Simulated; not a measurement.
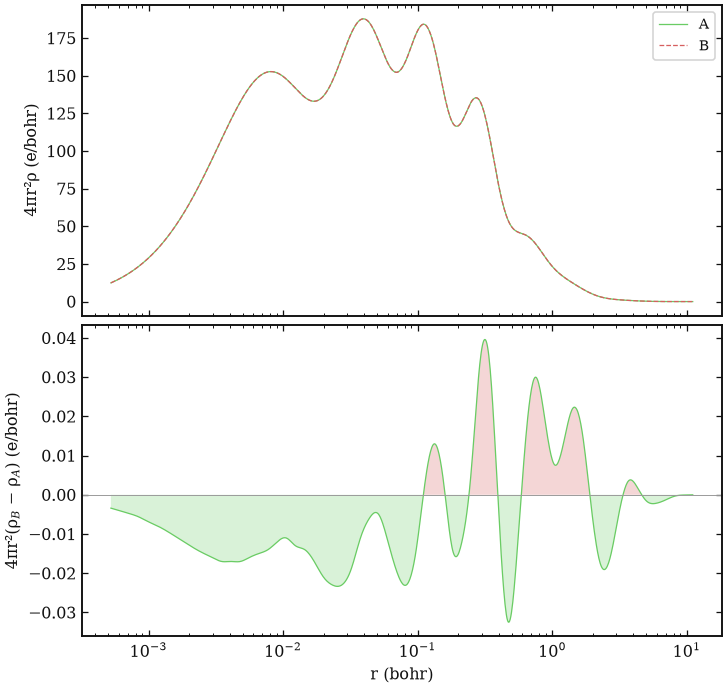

The Cm⁺ ion in [Rn] 5f7 7s2 (5f5/2: 6, 5f7/2: 1) was computed by two methods: PBE; XLYP. Both runs are Dirac and spherical. Computed with the in-house radial solver.

The plot shows both radial densities and the radial density of run B less that of run A; on the logarithmic r axis, areas aren't charges.

A is XLYP and B is PBE.

Q: How do the two densities differ?

Answer: B holds 0.028 electrons more than A where the difference is positive (most at r = 0.32 bohr) and as many fewer where it is negative (most at r = 0.48 bohr), out of 95 electrons.

Cost: of two timed runs behind this, the shorter took 0.19 s of wall time and the longer 0.2 s, on one thread (processor not recorded).
